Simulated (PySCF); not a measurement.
NMR shielding calculation, with input and output: C$_{5}$H$_{11}$NSi

The run: NMR shielding calculation of C$_{5}$H$_{11}$NSi. Method and program: GIAO revPBE/pcSseg-1 NMR shielding, non-relativistic, IEF-PCM benzene (PySCF 2.14.0).

Some settings of this run were made unusual or wrong on purpose. The geometry comes from this level: GFN2-xTB, coordinate held. Figures and captions count atoms from 1; the log counts them from 0 in places.

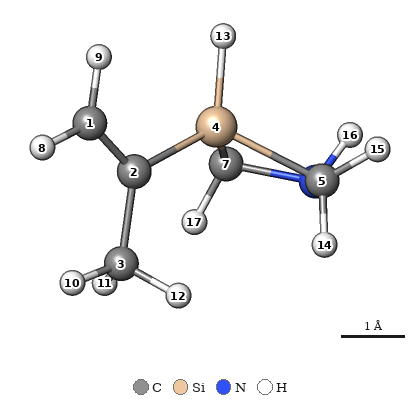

Fig. 1: The input geometry (ball-and-stick view, seen at an oblique angle; atoms are numbered from 1 in the order of the input).

## Outcome

- outcome: converged
- total energy: −541.117223 hartree
- HOMO: −4.47 eV
- LUMO: −1.22 eV
- dipole moment: 1.37 D
- isotropic shielding, C: 33.1 to 156.4 ppm
- isotropic shielding, Si: 329.1 ppm
- isotropic shielding, N: 219.2 ppm
- isotropic shielding, H: 25.9 to 29.9 ppm
- hardware: 1 CPU thread, shared host
- wall time: 10 s
- peak memory: 0.74 GiB

## What went wrong

Some settings of this run were drawn to be unusual or wrong; see grid = 0. It converged; results that depend on the unusual settings are not reference values.

## The input
```
{"job": {"kind": "nmr", "xc": "revPBE", "basis": "pcSseg-1", "solvent": "benzene", "every": 1, "grid": 0, "pop": false}, "charge": 0, "multiplicity": 1}
C     -2.316554    -1.213563     0.666331
C     -1.415573    -0.411685     0.116412
C     -1.792726     0.598690    -0.923728
Si     0.397583    -0.505199     0.617102
C      1.776111    -0.430578    -0.718458
N      2.472733     0.666170    -0.006997
C      1.402325     1.106024     0.917865
H     -3.360819    -1.178610     0.394119
H     -2.048320    -1.939357     1.414862
H     -2.859890     0.570587    -1.135651
H     -1.528250     1.599860    -0.586689
H     -1.246943     0.408489    -1.846733
H      0.640526    -1.532226     1.640149
H      1.463234    -0.062081    -1.697389
H      2.405445    -1.304547    -0.880288
H      3.256672     0.298117     0.518154
H      0.956506     2.020088     0.520441
H      1.764610     1.323651     1.921773
```

The first line tells a small driver script what to run in PySCF; the rest is the geometry in Å.

Launched with:
```bash
OMP_NUM_THREADS=1 python <driver script> task.json out
```

## Output
```
final grid: 14936 points
cycle   1  E = -540.9997397473  dE =  5.279e-01  |g| = 6.498e-01  |ddm| = 3.869e+00
cycle   2  E = -540.8309028453  dE =  1.688e-01  |g| = 1.028e+00  |ddm| = 1.832e+00
cycle   3  E = -541.1134508403  dE = -2.825e-01  |g| = 1.210e-01  |ddm| = 1.272e+00
cycle   4  E = -541.1164811165  dE = -3.030e-03  |g| = 5.293e-02  |ddm| = 1.840e-01
cycle   5  E = -541.1171670767  dE = -6.860e-04  |g| = 1.409e-02  |ddm| = 5.935e-02
cycle   6  E = -541.1171948674  dE = -2.779e-05  |g| = 1.034e-02  |ddm| = 2.018e-02
cycle   7  E = -541.1172232071  dE = -2.834e-05  |g| = 8.550e-04  |ddm| = 9.732e-03
cycle   8  E = -541.1172233431  dE = -1.359e-07  |g| = 4.149e-04  |ddm| = 1.161e-03
cycle   9  E = -541.1172233811  dE = -3.804e-08  |g| = 1.065e-04  |ddm| = 3.745e-04
cycle  10  E = -541.1172233835  dE = -2.392e-09  |g| = 3.443e-05  |ddm| = 1.177e-04
cycle  11  E = -541.1172233837  dE = -2.267e-10  |g| = 1.672e-05  |ddm| = 4.299e-05
converged SCF energy = -541.1172233837

GIAO shielding tensors (ppm)
atom      isotropic    diamagn.    paramagn.     s11        s22        s33       span
  0 C       53.543     250.530    -196.987    -47.221     67.698    140.150    187.371
  1 C       33.100     262.662    -229.562    -72.858      5.455    166.703    239.561
  2 C      156.353     247.258     -90.905    144.184    144.435    180.439     36.255
  3 Si     329.125     882.157    -553.032    297.665    344.461    345.250     47.584
  4 C      140.131     254.117    -113.986    104.802    127.616    187.974     83.172
  5 N      219.239     320.415    -101.176    158.351    239.138    260.227    101.876
  6 C      139.964     254.126    -114.162    104.625    127.529    187.737     83.112
  7 H       25.857      29.974      -4.117     23.128     25.200     29.244      6.117
  8 H       26.067      31.026      -4.959     23.385     24.560     30.257      6.872
  9 H       29.668      29.645       0.022     26.340     28.428     34.234      7.894
 10 H       29.157      30.532      -1.376     25.254     28.659     33.557      8.303
 11 H       29.144      30.565      -1.421     25.263     28.615     33.553      8.289
 12 H       26.007      30.807      -4.801     23.879     25.237     28.904      5.026
 13 H       27.846      32.259      -4.413     24.823     26.857     31.857      7.034
 14 H       28.561      31.285      -2.724     25.533     26.612     33.539      8.005
 15 H       29.882      32.387      -2.504     23.574     30.028     36.045     12.470
 16 H       27.858      32.187      -4.330     24.852     26.860     31.860      7.008
 17 H       28.553      31.170      -2.617     25.533     26.604     33.521      7.987
```

Hardware used: one thread of Intel Xeon Platinum 8375C. The machine was shared with other jobs.
